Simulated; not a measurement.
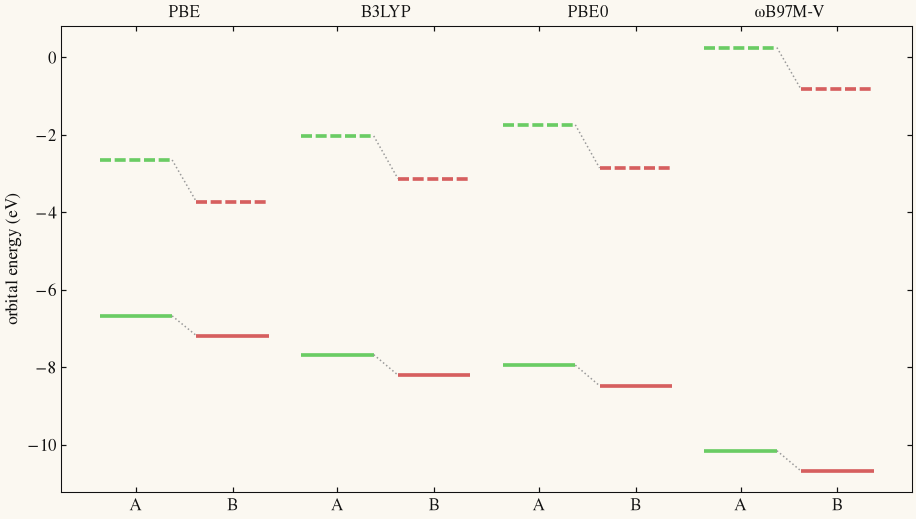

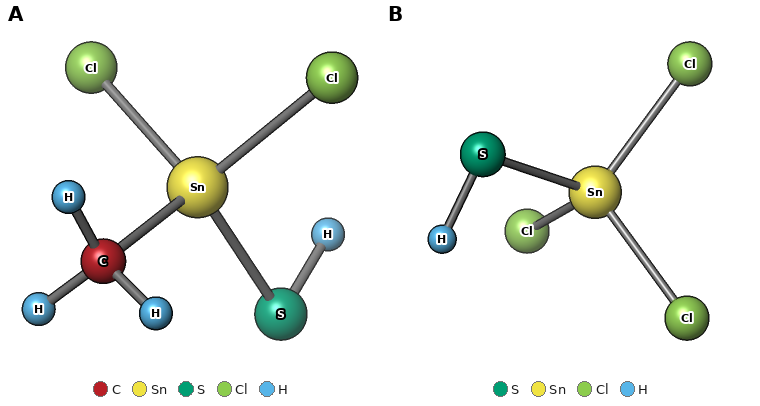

One change: A, CH₄Cl₂SSn (SMILES [CH3][Sn]([SH])([Cl])[Cl]), becomes B, SnHSCl₃ (SMILES [SH][Sn]([Cl])([Cl])[Cl]). CH₃ on Sn is replaced by Cl. HOMO (solid) and LUMO (dashed) computed in def2-TZVPP at PBE0-D4/def2-TZVP geometries, both minima by their frequencies, gas phase. Empty levels above zero depend strongly on the basis.

What does the change do to HOMO and LUMO?

Answer. PBE: the HOMO falls by 0.51 eV, the LUMO falls by 1.08 eV, and the separation goes from 4.03 to 3.46 eV. B3LYP: the HOMO falls by 0.53 eV, the LUMO falls by 1.10 eV, and the separation goes from 5.65 to 5.07 eV. PBE0: the HOMO falls by 0.53 eV, the LUMO falls by 1.11 eV, and the separation goes from 6.21 to 5.62 eV. ωB97M-V: the HOMO falls by 0.53 eV, the LUMO falls by 1.08 eV, and the separation goes from 10.41 to 9.85 eV.

Do the functionals agree on the effect?

Answer. They agree on the direction for both levels; the HOMO shift lies between −0.53 and −0.51 eV and the LUMO shift between −1.11 and −1.08 eV, while the separations themselves differ by up to 6.4 eV between functionals.

Known limits of this run: core potentials past krypton; spin-orbit coupling is left out, and with Sn it can shift these values.
